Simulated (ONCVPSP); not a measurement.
## Pseudopotential generation for Eu

System: europium (Eu, Z = 63), core [Kr] 4d10, reference valence 4f7 5s2 5p6 6s1 (an ion of charge +1), valence charge 17.
Method: ONCV potential, PBE, scalar-relativistic, made with ONCVPSP 4.0.1.

**What the run reported**

- outcome: ended with an error
- hardware: 1 CPU thread, shared host

**Diagnosis**

The generator stopped with the message “ERROR pspot: first pseudo wave function has node, program will stop”. In words: the optimised pseudo-wave of the first projector has a node, so the radial equation cannot be inverted for a potential. It was at work on the s channel when it stopped.

**Input file**
```
# ATOM AND REFERENCE CONFIGURATION
# atsym  z   nc   nv     iexc    psfile
  Eu 63.00    9    4        4      upf
#
#   n    l    f
    1    0    2.00
    2    0    2.00
    2    1    6.00
    3    0    2.00
    3    1    6.00
    3    2   10.00
    4    0    2.00
    4    1    6.00
    4    2   10.00
    4    3    7.00
    5    0    2.00
    5    1    6.00
    6    0    1.00
#
# PSEUDOPOTENTIAL AND OPTIMIZATION
# lmax
    3
#
#   l,   rc,      ep,       ncon, nbas, qcut
    0    1.85    0.00    4    8    7.20
    1    1.50    0.00    4    7    6.50
    2    1.40    0.26    4    9    6.60
    3    0.75    0.00    4    7   17.00
#
# LOCAL POTENTIAL
# lloc, lpopt,  rc(5),   dvloc0
    4    5    0.75    4.00
#
# VANDERBILT-KLEINMAN-BYLANDER PROJECTORs
# l, nproj, debl
    0    2    2.80
    1    1    1.30
    2    1    0.70
    3    3    0.60
#
# MODEL CORE CHARGE
# icmod, fcfact, rcfact
    3    5.00    1.00
#
# LOG DERIVATIVE ANALYSIS
# epsh1, epsh2, depsh
   -3.00    5.00    0.02
#
# OUTPUT GRID
# rlmax, drl
    6.00    0.01
#
# TEST CONFIGURATIONS
# ncnf
    4
# nvcnf
#   n    l    f
    4
    4    3    7.00
    5    0    2.00
    5    1    6.00
    6    0    2.00
#
    4
    4    3    7.00
    5    0    2.00
    5    1    6.00
    6    0    0.00
#
    4
    4    3    6.00
    5    0    2.00
    5    1    6.00
    6    0    0.00
#
    4
    4    3    7.00
    5    0    2.00
    5    1    5.00
    6    0    2.00
#
```

Launched with:
```bash
oncvpsp.x < Eu.dat > Eu.out
```

**Output (extracts)**
```
ONCVPSP  (Optimized Norm-Conservinng Vanderbilt PSeudopotential)
scalar-relativistic version 4.0.1

#   n    l    f        energy (Ha)
    1    0    2.00    -1.7778468E+03
    2    0    2.00    -2.9213298E+02
    2    1    6.00    -2.6028694E+02
    3    0    2.00    -6.4460990E+01
    3    1    6.00    -5.4551948E+01
    3    2   10.00    -4.1312089E+01
    4    0    2.00    -1.2978420E+01
    4    1    6.00    -9.7197222E+00
    4    2   10.00    -5.1816628E+00
    4    3    7.00    -3.2711163E-01
    5    0    2.00    -1.8710449E+00
    5    1    6.00    -1.1027173E+00
    6    0    1.00    -3.1335851E-01

Reference configufation results
  iterations    37
  all-electron total energy (Ha)   -1.08438420D+04

Begin loop to  construct optimized pseudo wave functions
and semi-local pseudopoentials for all angular momenta

Calculating optimized projector #   1

 for l=   0

    Fraction of norm inside rc  0.855383
    Optimizing pswf for qcut=   7.20 a_B^-1,  ecut=  25.95 Ha
    Residual kinetic energy error=  2.89D-07 Ha
 ERROR pspot:  first pseudo wave function has node,          program will stop
 ERROR pspot: try changing psp parameters for this l
```

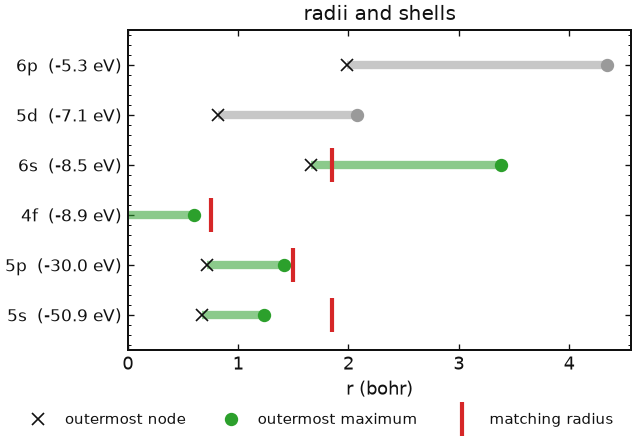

Outer shells of the all-electron reference atom: each bar runs from the outermost node (or the nucleus) to the outermost maximum of u(r); the tick is the radius chosen for the pseudo-wave. Shells without a tick have no pseudo-wave of their own. Levels, nodes and maxima are from ld1.x, scalar-relativistic.

- Radii against the shells: 5s: 1.85 bohr, outside the maximum; 5p: 1.50 bohr, outside the maximum; 4f: 0.75 bohr, outside the maximum; 6s: 1.85 bohr, between node and maximum.

The ONCVPSP run behind this lasted 0.24 s of wall time on one thread (processor not recorded).
